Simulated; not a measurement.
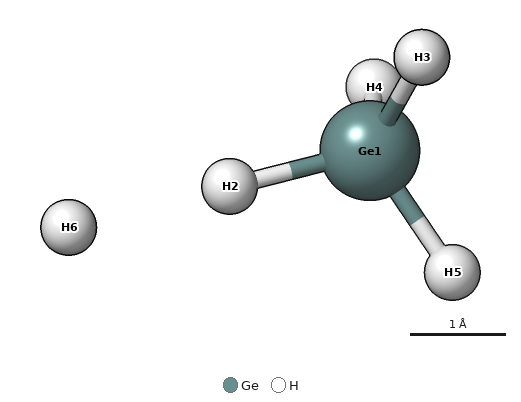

The starting structure (ball-and-stick view, seen at a tilt; atoms are numbered from 1 in the order of the input). Sticks mark near contacts.

# Molecular dynamics of GeH₅ (part 1 of 5)

GeH₅, multiplicity 2, computed with UKS PBE-D4/def2-SVP.

It belongs to a series of runs on one base structure; here: dynamics from the highest image of the converged band. Figures and captions count atoms from 1; the log counts them from 0 in places.

The input
```yaml
crystal:
  periodic: [false, false, false]
  atoms:
    - { symbol: Ge, position_ang: [0.000364, 0.0, -0.06081] }
    - { symbol: H, position_ang: [0.000194, 0.0, 1.501963] }
    - { symbol: H, position_ang: [1.460942, 0.0, -0.575122] }
    - { symbol: H, position_ang: [-0.729888, 1.264847, -0.575283] }
    - { symbol: H, position_ang: [-0.729888, -1.264847, -0.575283] }
    - { symbol: H, position_ang: [-0.000125, 0.0, 3.295935] }
magnetization:
  spin_polarized: true
  initial_magnetization: 1
basis:
  gaussian: { orbitals: def2-SVP }
hamiltonian:
  xc: pbe
  dispersion: d4
md:
  timestep: 0.5
  n_steps: 200
  ensemble: nve
  temperature: 300.0
  initial_velocities: maxwell_boltzmann
  seed: 4185
```

Launched with:
```bash
dft run input.yaml --threads 1 --pin off --max-ram 2048MiB --backend cpu --events-out ev --progress --plain --runs-dir out
```

What the program printed
```
Engine: dft, aarch64-unknown-linux-gnu
Functional definition: PBE
  parameter kappa = 0.804
  parameter beta = 0.06672455060314922
  exchange = pbe_x(kappa = kappa, mu = beta*pi^2/3)
  correlation = pbe_c(beta = beta)
641 factors; their error is unknown
mean field evaluation 1: about -56579.6341 eV, gradient 1.5e1 eV
mean field evaluation 2: about -56580.0159 eV, gradient 1.5e1 eV
mean field evaluation 4: about -56580.4123 eV, gradient 3.4e-1 eV
mean field evaluation 8: about -56580.3796 eV, gradient 2.1e-3 eV
mean field -56580.37962724 eV, -2079.2905997424 hartree, gradient 4.9e-6 eV, S^2 0.750994; 0 other end points of the search recorded, 0 dependent functions left out
the calculation of the forces begins
reference -56580.37966421 eV, -2079.2906011009 hartree; 19, 18 occupied and 38, 39 virtual orbitals, 641 factors
md step     0: t =     0.00 fs  T =   300.0 K  F+E_penalty+E_count = -56580.43701044 eV  E_kin = 0.155112 eV  conserved = -56580.28189844 eV  (27 SCF iters)
these checks for a lower state are left out or cut short: starts, cluster_reference, orbital_swaps, neighbouring_geometries, increment
641 factors; their error is unknown
mean field evaluation 16: about -56580.4113 eV, gradient 3.5e-1 eV
mean field -56580.37878696 eV, -2079.2905688625 hartree, gradient 2.0e-5 eV, S^2 0.750873; 0 other end points of the search recorded, 0 dependent functions left out
the calculation of the forces begins
reference -56580.37882399 eV, -2079.2905702234 hartree; 19, 18 occupied and 38, 39 virtual orbitals, 641 factors
md step     1: t =     0.50 fs  T =   298.0 K  F+E_penalty+E_count = -56580.43598468 eV  E_kin = 0.154081 eV  conserved = -56580.28190335 eV  (24 SCF iters)
[... from here on the SCF iterations and repeated set-up lines of each step are left out, up to the last step ...]
md step     2: t =     1.00 fs  T =   292.3 K  F+E_penalty+E_count = -56580.43303943 eV  E_kin = 0.151150 eV  conserved = -56580.28188984 eV  (25 SCF iters)
md step     3: t =     1.50 fs  T =   283.5 K  F+E_penalty+E_count = -56580.42843786 eV  E_kin = 0.146579 eV  conserved = -56580.28185842 eV  (25 SCF iters)
md step     4: t =     2.00 fs  T =   272.5 K  F+E_penalty+E_count = -56580.42271625 eV  E_kin = 0.140903 eV  conserved = -56580.28181339 eV  (23 SCF iters)
md step     5: t =     2.50 fs  T =   260.8 K  F+E_penalty+E_count = -56580.41661515 eV  E_kin = 0.134853 eV  conserved = -56580.28176212 eV  (24 SCF iters)
md step     6: t =     3.00 fs  T =   250.0 K  F+E_penalty+E_count = -56580.41096334 eV  E_kin = 0.129249 eV  conserved = -56580.28171392 eV  (23 SCF iters)
md step     7: t =     3.50 fs  T =   241.5 K  F+E_penalty+E_count = -56580.40653222 eV  E_kin = 0.124854 eV  conserved = -56580.28167829 eV  (23 SCF iters)
md step     8: t =     4.00 fs  T =   236.4 K  F+E_penalty+E_count = -56580.40388977 eV  E_kin = 0.122227 eV  conserved = -56580.28166238 eV  (22 SCF iters)
md step     9: t =     4.50 fs  T =   235.2 K  F+E_penalty+E_count = -56580.40328896 eV  E_kin = 0.121619 eV  conserved = -56580.28166958 eV  (23 SCF iters)
md step    10: t =     5.00 fs  T =   237.7 K  F+E_penalty+E_count = -56580.40461742 eV  E_kin = 0.122919 eV  conserved = -56580.28169821 eV  (23 SCF iters)
md step    11: t =     5.50 fs  T =   243.1 K  F+E_penalty+E_count = -56580.40742298 eV  E_kin = 0.125681 eV  conserved = -56580.28174220 eV  (23 SCF iters)
md step    12: t =     6.00 fs  T =   249.9 K  F+E_penalty+E_count = -56580.41100777 eV  E_kin = 0.129215 eV  conserved = -56580.28179273 eV  (23 SCF iters)
md step    13: t =     6.50 fs  T =   256.7 K  F+E_penalty+E_count = -56580.41456717 eV  E_kin = 0.132727 eV  conserved = -56580.28184009 eV  (26 SCF iters)
md step    14: t =     7.00 fs  T =   262.0 K  F+E_penalty+E_count = -56580.41734138 eV  E_kin = 0.135465 eV  conserved = -56580.28187603 eV  (26 SCF iters)
md step    15: t =     7.50 fs  T =   264.7 K  F+E_penalty+E_count = -56580.41874624 eV  E_kin = 0.136851 eV  conserved = -56580.28189513 eV  (26 SCF iters)
md step    16: t =     8.00 fs  T =   264.1 K  F+E_penalty+E_count = -56580.41846086 eV  E_kin = 0.136566 eV  conserved = -56580.28189518 eV  (26 SCF iters)
md step    17: t =     8.50 fs  T =   260.3 K  F+E_penalty+E_count = -56580.41646265 eV  E_kin = 0.134585 eV  conserved = -56580.28187769 eV  (25 SCF iters)
md step    18: t =     9.00 fs  T =   253.7 K  F+E_penalty+E_count = -56580.41300997 eV  E_kin = 0.131164 eV  conserved = -56580.28184627 eV  (26 SCF iters)
md step    19: t =     9.50 fs  T =   245.2 K  F+E_penalty+E_count = -56580.40858621 eV  E_kin = 0.126780 eV  conserved = -56580.28180594 eV  (25 SCF iters)
md step    20: t =    10.00 fs  T =   236.1 K  F+E_penalty+E_count = -56580.40381887 eV  E_kin = 0.122056 eV  conserved = -56580.28176261 eV  (23 SCF iters)
md step    21: t =    10.50 fs  T =   227.6 K  F+E_penalty+E_count = -56580.39938781 eV  E_kin = 0.117666 eV  conserved = -56580.28172189 eV  (22 SCF iters)
md step    22: t =    11.00 fs  T =   221.0 K  F+E_penalty+E_count = -56580.39593604 eV  E_kin = 0.114248 eV  conserved = -56580.28168851 eV  (24 SCF iters)
md step    23: t =    11.50 fs  T =   217.2 K  F+E_penalty+E_count = -56580.39399220 eV  E_kin = 0.112326 eV  conserved = -56580.28166625 eV  (22 SCF iters)
md step    24: t =    12.00 fs  T =   217.1 K  F+E_penalty+E_count = -56580.39390980 eV  E_kin = 0.112252 eV  conserved = -56580.28165752 eV  (22 SCF iters)
md step    25: t =    12.50 fs  T =   220.8 K  F+E_penalty+E_count = -56580.39582740 eV  E_kin = 0.114164 eV  conserved = -56580.28166340 eV  (22 SCF iters)
md step    26: t =    13.00 fs  T =   228.2 K  F+E_penalty+E_count = -56580.39965153 eV  E_kin = 0.117968 eV  conserved = -56580.28168349 eV  (23 SCF iters)
md step    27: t =    13.50 fs  T =   238.6 K  F+E_penalty+E_count = -56580.40506324 eV  E_kin = 0.123347 eV  conserved = -56580.28171595 eV  (22 SCF iters)
md step    28: t =    14.00 fs  T =   251.0 K  F+E_penalty+E_count = -56580.41154858 eV  E_kin = 0.129791 eV  conserved = -56580.28175752 eV  (23 SCF iters)
md step    29: t =    14.50 fs  T =   264.3 K  F+E_penalty+E_count = -56580.41845221 eV  E_kin = 0.136649 eV  conserved = -56580.28180347 eV  (23 SCF iters)
md step    30: t =    15.00 fs  T =   277.0 K  F+E_penalty+E_count = -56580.42505237 eV  E_kin = 0.143204 eV  conserved = -56580.28184822 eV  (25 SCF iters)
md step    31: t =    15.50 fs  T =   287.7 K  F+E_penalty+E_count = -56580.43065120 eV  E_kin = 0.148766 eV  conserved = -56580.28188559 eV  (25 SCF iters)
md step    32: t =    16.00 fs  T =   295.5 K  F+E_penalty+E_count = -56580.43467216 eV  E_kin = 0.152763 eV  conserved = -56580.28190938 eV  (25 SCF iters)
md step    33: t =    16.50 fs  T =   299.5 K  F+E_penalty+E_count = -56580.43675300 eV  E_kin = 0.154837 eV  conserved = -56580.28191567 eV  (25 SCF iters)
md step    34: t =    17.00 fs  T =   299.6 K  F+E_penalty+E_count = -56580.43681348 eV  E_kin = 0.154912 eV  conserved = -56580.28190198 eV  (25 SCF iters)
md step    35: t =    17.50 fs  T =   296.3 K  F+E_penalty+E_count = -56580.43508799 eV  E_kin = 0.153219 eV  conserved = -56580.28186939 eV  (24 SCF iters)
md step    36: t =    18.00 fs  T =   290.7 K  F+E_penalty+E_count = -56580.43210526 eV  E_kin = 0.150282 eV  conserved = -56580.28182279 eV  (25 SCF iters)
md step    37: t =    18.50 fs  T =   284.0 K  F+E_penalty+E_count = -56580.42861119 eV  E_kin = 0.146841 eV  conserved = -56580.28177010 eV  (25 SCF iters)
md step    38: t =    19.00 fs  T =   278.0 K  F+E_penalty+E_count = -56580.42544208 eV  E_kin = 0.143721 eV  conserved = -56580.28172144 eV  (23 SCF iters)
md step    39: t =    19.50 fs  T =   274.0 K  F+E_penalty+E_count = -56580.42336691 eV  E_kin = 0.141680 eV  conserved = -56580.28168669 eV  (23 SCF iters)
md step    40: t =    20.00 fs  T =   273.2 K  F+E_penalty+E_count = -56580.42293228 eV  E_kin = 0.141259 eV  conserved = -56580.28167349 eV  (23 SCF iters)
md step    41: t =    20.50 fs  T =   275.9 K  F+E_penalty+E_count = -56580.42434515 eV  E_kin = 0.142660 eV  conserved = -56580.28168497 eV  (22 SCF iters)
md step    42: t =    21.00 fs  T =   281.8 K  F+E_penalty+E_count = -56580.42742474 eV  E_kin = 0.145706 eV  conserved = -56580.28171892 eV  (22 SCF iters)
md step    43: t =    21.50 fs  T =   289.9 K  F+E_penalty+E_count = -56580.43163689 eV  E_kin = 0.149869 eV  conserved = -56580.28176836 eV  (25 SCF iters)
md step    44: t =    22.00 fs  T =   298.6 K  F+E_penalty+E_count = -56580.43620226 eV  E_kin = 0.154379 eV  conserved = -56580.28182326 eV  (23 SCF iters)
md step    45: t =    22.50 fs  T =   306.3 K  F+E_penalty+E_count = -56580.44025137 eV  E_kin = 0.158378 eV  conserved = -56580.28187322 eV  (25 SCF iters)
md step    46: t =    23.00 fs  T =   311.5 K  F+E_penalty+E_count = -56580.44298832 eV  E_kin = 0.161079 eV  conserved = -56580.28190947 eV  (25 SCF iters)
md step    47: t =    23.50 fs  T =   313.1 K  F+E_penalty+E_count = -56580.44382880 eV  E_kin = 0.161902 eV  conserved = -56580.28192659 eV  (25 SCF iters)
md step    48: t =    24.00 fs  T =   310.5 K  F+E_penalty+E_count = -56580.44248740 eV  E_kin = 0.160564 eV  conserved = -56580.28192290 eV  (25 SCF iters)
md step    49: t =    24.50 fs  T =   303.9 K  F+E_penalty+E_count = -56580.43900572 eV  E_kin = 0.157105 eV  conserved = -56580.28190025 eV  (24 SCF iters)
md step    50: t =    25.00 fs  T =   293.7 K  F+E_penalty+E_count = -56580.43372582 eV  E_kin = 0.151862 eV  conserved = -56580.28186355 eV  (25 SCF iters)
md step    51: t =    25.50 fs  T =   281.2 K  F+E_penalty+E_count = -56580.42722033 eV  E_kin = 0.145402 eV  conserved = -56580.28181811 eV  (25 SCF iters)
md step    52: t =    26.00 fs  T =   267.7 K  F+E_penalty+E_count = -56580.42020171 eV  E_kin = 0.138431 eV  conserved = -56580.28177054 eV  (22 SCF iters)
md step    53: t =    26.50 fs  T =   254.7 K  F+E_penalty+E_count = -56580.41342070 eV  E_kin = 0.131694 eV  conserved = -56580.28172672 eV  (23 SCF iters)
md step    54: t =    27.00 fs  T =   243.5 K  F+E_penalty+E_count = -56580.40757178 eV  E_kin = 0.125880 eV  conserved = -56580.28169164 eV  (22 SCF iters)
md step    55: t =    27.50 fs  T =   235.1 K  F+E_penalty+E_count = -56580.40321304 eV  E_kin = 0.121544 eV  conserved = -56580.28166895 eV  (21 SCF iters)
md step    56: t =    28.00 fs  T =   230.2 K  F+E_penalty+E_count = -56580.40070701 eV  E_kin = 0.119046 eV  conserved = -56580.28166081 eV  (21 SCF iters)
md step    57: t =    28.50 fs  T =   229.2 K  F+E_penalty+E_count = -56580.40018515 eV  E_kin = 0.118517 eV  conserved = -56580.28166779 eV  (22 SCF iters)
md step    58: t =    29.00 fs  T =   231.8 K  F+E_penalty+E_count = -56580.40153777 eV  E_kin = 0.119849 eV  conserved = -56580.28168896 eV  (22 SCF iters)
md step    59: t =    29.50 fs  T =   237.3 K  F+E_penalty+E_count = -56580.40442925 eV  E_kin = 0.122707 eV  conserved = -56580.28172187 eV  (23 SCF iters)
md step    60: t =    30.00 fs  T =   244.8 K  F+E_penalty+E_count = -56580.40833775 eV  E_kin = 0.126575 eV  conserved = -56580.28176267 eV  (23 SCF iters)
md step    61: t =    30.50 fs  T =   253.0 K  F+E_penalty+E_count = -56580.41261722 eV  E_kin = 0.130811 eV  conserved = -56580.28180647 eV  (23 SCF iters)
md step    62: t =    31.00 fs  T =   260.6 K  F+E_penalty+E_count = -56580.41657767 eV  E_kin = 0.134730 eV  conserved = -56580.28184735 eV  (23 SCF iters)
md step    63: t =    31.50 fs  T =   266.3 K  F+E_penalty+E_count = -56580.41957854 eV  E_kin = 0.137699 eV  conserved = -56580.28187970 eV  (26 SCF iters)
md step    64: t =    32.00 fs  T =   269.3 K  F+E_penalty+E_count = -56580.42112298 eV  E_kin = 0.139225 eV  conserved = -56580.28189753 eV  (26 SCF iters)
md step    65: t =    32.50 fs  T =   268.9 K  F+E_penalty+E_count = -56580.42094597 eV  E_kin = 0.139049 eV  conserved = -56580.28189722 eV  (26 SCF iters)
md step    66: t =    33.00 fs  T =   265.4 K  F+E_penalty+E_count = -56580.41907399 eV  E_kin = 0.137197 eV  conserved = -56580.28187713 eV  (25 SCF iters)
md step    67: t =    33.50 fs  T =   259.2 K  F+E_penalty+E_count = -56580.41584588 eV  E_kin = 0.134007 eV  conserved = -56580.28183916 eV  (26 SCF iters)
md step    68: t =    34.00 fs  T =   251.6 K  F+E_penalty+E_count = -56580.41187934 eV  E_kin = 0.130090 eV  conserved = -56580.28178894 eV  (23 SCF iters)
md step    69: t =    34.50 fs  T =   244.2 K  F+E_penalty+E_count = -56580.40798000 eV  E_kin = 0.126245 eV  conserved = -56580.28173530 eV  (23 SCF iters)
md step    70: t =    35.00 fs  T =   238.5 K  F+E_penalty+E_count = -56580.40500239 eV  E_kin = 0.123314 eV  conserved = -56580.28168877 eV  (27 SCF iters)
md step    71: t =    35.50 fs  T =   236.0 K  F+E_penalty+E_count = -56580.40368609 eV  E_kin = 0.122027 eV  conserved = -56580.28165882 eV  (23 SCF iters)
md step    72: t =    36.00 fs  T =   237.6 K  F+E_penalty+E_count = -56580.40450432 eV  E_kin = 0.122852 eV  conserved = -56580.28165245 eV  (24 SCF iters)
md step    73: t =    36.50 fs  T =   243.5 K  F+E_penalty+E_count = -56580.40755818 eV  E_kin = 0.125887 eV  conserved = -56580.28167152 eV  (24 SCF iters)
md step    74: t =    37.00 fs  T =   253.0 K  F+E_penalty+E_count = -56580.41254699 eV  E_kin = 0.130835 eV  conserved = -56580.28171233 eV  (26 SCF iters)
md step    75: t =    37.50 fs  T =   265.1 K  F+E_penalty+E_count = -56580.41882320 eV  E_kin = 0.137056 eV  conserved = -56580.28176732 eV  (24 SCF iters)
md step    76: t =    38.00 fs  T =   277.9 K  F+E_penalty+E_count = -56580.42551507 eV  E_kin = 0.143689 eV  conserved = -56580.28182574 eV  (23 SCF iters)
md step    77: t =    38.50 fs  T =   289.8 K  F+E_penalty+E_count = -56580.43169109 eV  E_kin = 0.149814 eV  conserved = -56580.28187725 eV  (26 SCF iters)
md step    78: t =    39.00 fs  T =   299.0 K  F+E_penalty+E_count = -56580.43652335 eV  E_kin = 0.154610 eV  conserved = -56580.28191355 eV  (26 SCF iters)
md step    79: t =    39.50 fs  T =   304.6 K  F+E_penalty+E_count = -56580.43941896 eV  E_kin = 0.157489 eV  conserved = -56580.28192994 eV  (26 SCF iters)
md step    80: t =    40.00 fs  T =   305.9 K  F+E_penalty+E_count = -56580.44009672 eV  E_kin = 0.158171 eV  conserved = -56580.28192543 eV  (26 SCF iters)
md step    81: t =    40.50 fs  T =   303.1 K  F+E_penalty+E_count = -56580.43860450 eV  E_kin = 0.156702 eV  conserved = -56580.28190275 eV  (27 SCF iters)
md step    82: t =    41.00 fs  T =   296.7 K  F+E_penalty+E_count = -56580.43528230 eV  E_kin = 0.153416 eV  conserved = -56580.28186661 eV  (27 SCF iters)
md step    83: t =    41.50 fs  T =   287.9 K  F+E_penalty+E_count = -56580.43068836 eV  E_kin = 0.148865 eV  conserved = -56580.28182289 eV  (25 SCF iters)
md step    84: t =    42.00 fs  T =   278.0 K  F+E_penalty+E_count = -56580.42550450 eV  E_kin = 0.143727 eV  conserved = -56580.28177794 eV  (24 SCF iters)
md step    85: t =    42.50 fs  T =   268.3 K  F+E_penalty+E_count = -56580.42043641 eV  E_kin = 0.138699 eV  conserved = -56580.28173756 eV  (24 SCF iters)
md step    86: t =    43.00 fs  T =   260.0 K  F+E_penalty+E_count = -56580.41612194 eV  E_kin = 0.134416 eV  conserved = -56580.28170633 eV  (28 SCF iters)
md step    87: t =    43.50 fs  T =   254.1 K  F+E_penalty+E_count = -56580.41305623 eV  E_kin = 0.131369 eV  conserved = -56580.28168760 eV  (24 SCF iters)
md step    88: t =    44.00 fs  T =   251.2 K  F+E_penalty+E_count = -56580.41153797 eV  E_kin = 0.129855 eV  conserved = -56580.28168314 eV  (24 SCF iters)
md step    89: t =    44.50 fs  T =   251.3 K  F+E_penalty+E_count = -56580.41163970 eV  E_kin = 0.129947 eV  conserved = -56580.28169319 eV  (24 SCF iters)
md step    90: t =    45.00 fs  T =   254.3 K  F+E_penalty+E_count = -56580.41320302 eV  E_kin = 0.131486 eV  conserved = -56580.28171658 eV  (24 SCF iters)
md step    91: t =    45.50 fs  T =   259.4 K  F+E_penalty+E_count = -56580.41585849 eV  E_kin = 0.134108 eV  conserved = -56580.28175056 eV  (26 SCF iters)
md step    92: t =    46.00 fs  T =   265.5 K  F+E_penalty+E_count = -56580.41906917 eV  E_kin = 0.137278 eV  conserved = -56580.28179111 eV  (24 SCF iters)
md step    93: t =    46.50 fs  T =   271.5 K  F+E_penalty+E_count = -56580.42219582 eV  E_kin = 0.140363 eV  conserved = -56580.28183325 eV  (26 SCF iters)
md step    94: t =    47.00 fs  T =   276.0 K  F+E_penalty+E_count = -56580.42457919 eV  E_kin = 0.142708 eV  conserved = -56580.28187104 eV  (30 SCF iters)
md step    95: t =    47.50 fs  T =   278.0 K  F+E_penalty+E_count = -56580.42563356 eV  E_kin = 0.143735 eV  conserved = -56580.28189840 eV  (30 SCF iters)
md step    96: t =    48.00 fs  T =   276.6 K  F+E_penalty+E_count = -56580.42494152 eV  E_kin = 0.143031 eV  conserved = -56580.28191030 eV  (28 SCF iters)
md step    97: t =    48.50 fs  T =   271.6 K  F+E_penalty+E_count = -56580.42233544 eV  E_kin = 0.140432 eV  conserved = -56580.28190316 eV  (28 SCF iters)
md step    98: t =    49.00 fs  T =   263.2 K  F+E_penalty+E_count = -56580.41795166 eV  E_kin = 0.136076 eV  conserved = -56580.28187601 eV  (27 SCF iters)
md step    99: t =    49.50 fs  T =   252.2 K  F+E_penalty+E_count = -56580.41224064 eV  E_kin = 0.130409 eV  conserved = -56580.28183167 eV  (28 SCF iters)
md step   100: t =    50.00 fs  T =   240.1 K  F+E_penalty+E_count = -56580.40592070 eV  E_kin = 0.124144 eV  conserved = -56580.28177650 eV  (26 SCF iters)
md step   101: t =    50.50 fs  T =   228.5 K  F+E_penalty+E_count = -56580.39987494 eV  E_kin = 0.118155 eV  conserved = -56580.28171999 eV  (27 SCF iters)
md step   102: t =    51.00 fs  T =   219.2 K  F+E_penalty+E_count = -56580.39500242 eV  E_kin = 0.113330 eV  conserved = -56580.28167267 eV  (26 SCF iters)
md step   103: t =    51.50 fs  T =   213.5 K  F+E_penalty+E_count = -56580.39205207 eV  E_kin = 0.110408 eV  conserved = -56580.28164416 eV  (24 SCF iters)
md step   104: t =    52.00 fs  T =   212.4 K  F+E_penalty+E_count = -56580.39147428 eV  E_kin = 0.109834 eV  conserved = -56580.28164051 eV  (24 SCF iters)
md step   105: t =    52.50 fs  T =   216.0 K  F+E_penalty+E_count = -56580.39332737 eV  E_kin = 0.111665 eV  conserved = -56580.28166262 eV  (24 SCF iters)
md step   106: t =    53.00 fs  T =   223.5 K  F+E_penalty+E_count = -56580.39726338 eV  E_kin = 0.115557 eV  conserved = -56580.28170604 eV  (24 SCF iters)
md step   107: t =    53.50 fs  T =   233.7 K  F+E_penalty+E_count = -56580.40259769 eV  E_kin = 0.120836 eV  conserved = -56580.28176200 eV  (26 SCF iters)
md step   108: t =    54.00 fs  T =   244.9 K  F+E_penalty+E_count = -56580.40844483 eV  E_kin = 0.126625 eV  conserved = -56580.28181950 eV  (30 SCF iters)
md step   109: t =    54.50 fs  T =   255.3 K  F+E_penalty+E_count = -56580.41388741 eV  E_kin = 0.132019 eV  conserved = -56580.28186846 eV  (28 SCF iters)
md step   110: t =    55.00 fs  T =   263.5 K  F+E_penalty+E_count = -56580.41813772 eV  E_kin = 0.136237 eV  conserved = -56580.28190109 eV  (28 SCF iters)
md step   111: t =    55.50 fs  T =   268.4 K  F+E_penalty+E_count = -56580.42066121 eV  E_kin = 0.138748 eV  conserved = -56580.28191333 eV  (27 SCF iters)
md step   112: t =    56.00 fs  T =   269.5 K  F+E_penalty+E_count = -56580.42124238 eV  E_kin = 0.139337 eV  conserved = -56580.28190533 eV  (27 SCF iters)
md step   113: t =    56.50 fs  T =   267.1 K  F+E_penalty+E_count = -56580.41998892 eV  E_kin = 0.138109 eV  conserved = -56580.28187998 eV  (28 SCF iters)
md step   114: t =    57.00 fs  T =   262.0 K  F+E_penalty+E_count = -56580.41728596 eV  E_kin = 0.135444 eV  conserved = -56580.28184244 eV  (28 SCF iters)
```

Timing: the PBE-D4/def2-SVP dynamics run behind this (6 atoms in its input) needed 5.4 min of wall time on one thread of Arm Neoverse V1, with a peak memory of 0.099 GiB. The host was shared, and the program was a development build.
